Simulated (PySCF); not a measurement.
## Excited-state calculation of CH5GaOS

CH5GaOS, SMILES C[O][GaH][SH], computed with TDDFT (PBE)/def2-SVP, RKS (PySCF 2.14.0).

The geometry comes from this level: PBE0-D4/def2-TZVP.

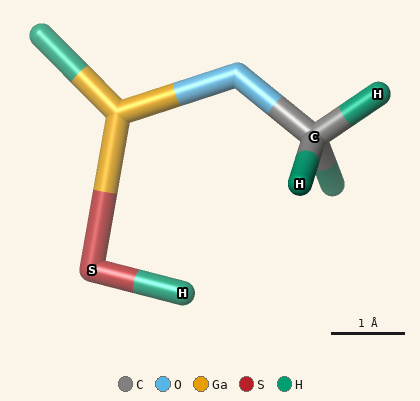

Figure 1. The input geometry (stick view, seen at a tilt). Sticks mark near contacts.

## Input (calc.py)
```python
# C[O][GaH][SH]
from pyscf import gto, dft, tdscf

mol = gto.M(
    atom='''
C        0.318300       1.305600      -0.039900
O       -0.877000       0.623500      -0.308900
Ga      -1.073700      -1.141900      -0.188200
S        0.676200      -2.327700       0.420700
H        1.134400       0.999100      -0.707500
H        0.149800       2.375500      -0.192500
H        0.655700       1.166700       0.995700
H       -2.458600      -1.747500      -0.518000
H        1.474800      -1.253300       0.538600
''',
    basis='def2-svp',
    verbose=3,
    max_memory=1860,
)

ks = dft.RKS(mol, xc='pbe')
ks.conv_tol = 1e-10
ks.grids.level = 3
ks.kernel()
if not ks.converged:
    ks = ks.newton().run(ks.mo_coeff, ks.mo_occ)

e_tot = ks.e_tot
print('E(%s) = %.9f' % ('PBE', e_tot))

td = ks.TDDFT()
td.nstates = 3
td.kernel()
td.analyze()
roots = td.e * 27.211386
osc = td.oscillator_strength()
print('state   eV      nm      f')
for i, (w, f) in enumerate(zip(roots, osc), 1):
    print('%3d %9.4f %8.1f %9.5f' % (i, w, 1239.842 / w, f))
```

Run on 1 thread of Intel Xeon @ 2.50GHz (Skylake/Cascade Lake), 16 GiB of memory available, shared host.

Launch command:
```bash
OMP_NUM_THREADS=1 python calc.py
```

## Log
```
converged SCF energy = -2438.36401334466
E(PBE) = -2438.364013345
Excitation energies (eV)
[5.15739743 5.17319845 5.48467527]

** Singlet excitation energies and oscillator strengths **
state   eV      nm      f
  1    5.1574    240.4   0.02828
  2    5.1732    239.7   0.00157
  3    5.4847    226.1   0.00349
```

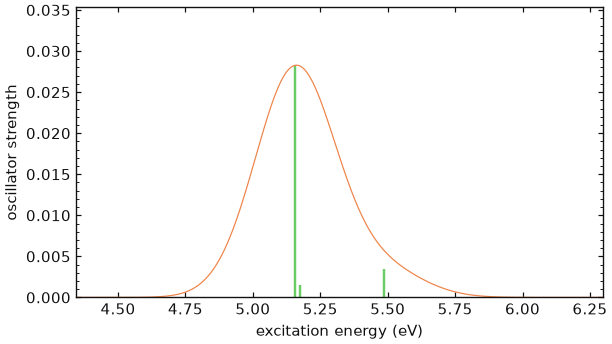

Figure 2. Computed excitations as sticks (degenerate states added up, dark ones marked on the axis), with a Gaussian envelope of 0.35 eV full width at half maximum, scaled to the tallest. Of the 3 states the lowest lies at 5.16 eV (f = 0.028); the strongest line is at 5.16 eV, or 240 nm (f = 0.028).

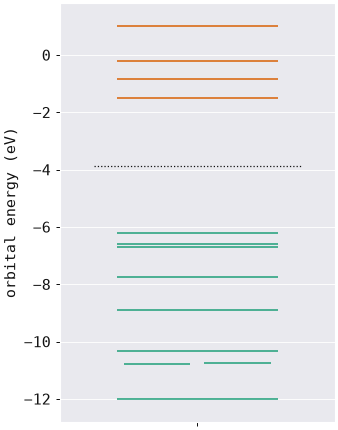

Figure 3. Orbital energies near the frontier; the dotted line parts filled from empty levels, and levels within 0.02 eV of each other stand side by side. Highest filled −6.21 eV, lowest empty −1.51 eV, 4.70 eV apart.

## Results in brief

```csv
quantity,value
outcome,converged
total energy,−2438.364013 hartree
basis functions,103
HOMO,−6.21 eV
LUMO,−1.51 eV
dipole moment,1.13 D
lowest excitation,5.16 eV
wall time,53 s
peak memory,0.65 GiB
```
